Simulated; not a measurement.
## SiCl: single-point calculation

- system: SiCl, multiplicity 2
- method: PBE0/def2-TZVPP, UKS, dispersion D4

The geometry was optimised with r2SCAN/def2-SVP.

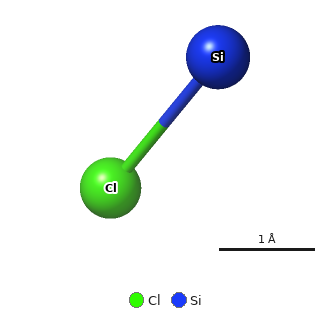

Fig. 1: The input geometry (ball-and-stick view, seen at an oblique angle). Bond lengths as drawn: Cl–Si 2.09 Å.

Results in brief

- outcome: converged
- total energy: −749.411621 hartree
- SCF energy: −749.410421 hartree
- dispersion energy: −0.001200 hartree
- basis functions: 84
- ⟨S²⟩: 0.758
- SCF solution under orbital rotations: stable
- hardware: 1 thread of Arm Neoverse V1, 112 GiB of memory available, shared host
- wall time: 2.1 s
- peak memory: 0.14 GiB

Input
```yaml
crystal:
  periodic: [false, false, false]
  atoms:
    - {symbol: Cl, position_ang: [0.297175, 1.608921, 0.340411]}
    - {symbol: Si, position_ang: [-0.773475, -0.015521, -0.424411]}
basis:
  gaussian: {orbitals: def2-TZVPP}
magnetization: {spin_polarized: true, initial_magnetization: 1}
hamiltonian: {xc: {name: PBE0}, dispersion: d4}
```

Launch command:
```bash
dft run run.yaml --threads 1 --pin off --max-ram 3480MiB --events-out events.jsonl --progress --plain --runs-dir runs
```

Log
```
Functional definition: PBE0
  name "PBE0"
  parameter a = 0.25
  parameter kappa = 0.804
  parameter beta = 0.06672455060314922
  exchange = (1 - a)*pbe_x(kappa = kappa, mu = beta*pi^2/3) + a*exact_x
  correlation = pbe_c(beta = beta)
616 factors; their error is unknown
mean field evaluation 1: about -20392.0599 eV, gradient 8.1e0 eV
mean field evaluation 2: about -20391.9423 eV, gradient 1.0e1 eV
mean field evaluation 4: about -20392.4455 eV, gradient 6.5e-1 eV
mean field evaluation 8: about -20392.4964 eV, gradient 7.2e-2 eV
mean field evaluation 16: about -20392.4964 eV, gradient 2.1e-5 eV
mean field -20392.49640572 eV, -749.4104203796 hartree, gradient 2.1e-5 eV, S^2 0.757649; 0 other end points of the search recorded, 0 dependent functions left out
reference -20392.49642706 eV, -749.4104211640 hartree; 16, 15 occupied and 68, 69 virtual orbitals, 616 factors
Total energy: -20392.52908707 eV, -749.4116213971 hartree
```
